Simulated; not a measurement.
```sh
dft run in.yaml --threads 2 --pin off --events-out ev --progress --plain --max-ram 4352MiB
```

```yaml
crystal:
  periodic: [false, false, false]
  atoms:
    - {symbol: F, position_ang: [-2.617262, 0.449185, -0.901543]}
    - {symbol: Al, position_ang: [-1.084127, -0.043078, -1.248514]}
    - {symbol: O, position_ang: [0.065526, -0.026933, -0.038189]}
    - {symbol: Al, position_ang: [1.145130, 0.028617, 1.254162]}
    - {symbol: H, position_ang: [-0.766833, -0.508728, -2.709155]}
    - {symbol: H, position_ang: [1.280050, -1.253502, 2.169052]}
    - {symbol: H, position_ang: [1.977517, 1.354437, 1.474185]}
basis:
  gaussian: {orbitals: def2-TZVPP}
hamiltonian: {xc: {name: wB97M-V}}
```

What structure does this define?

It has 7 atoms: 2 aluminium, 1 fluorine, 3 hydrogen and 1 oxygen (Al₂FH₃O). This geometry has Cs symmetry. Coordination: 2 Al trigonal planar; 1 O linear.

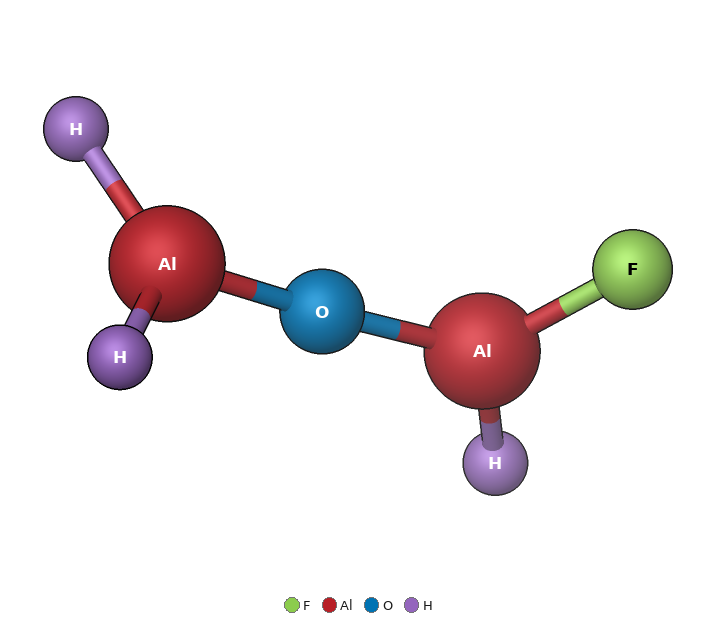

Cost: the wB97M-V/def2-TZVPP run behind this (7 atoms in its input) needed 8.5 s of wall time on 2 threads of Arm Neoverse V2. The host was shared, so the time is rough. The program was a development build.
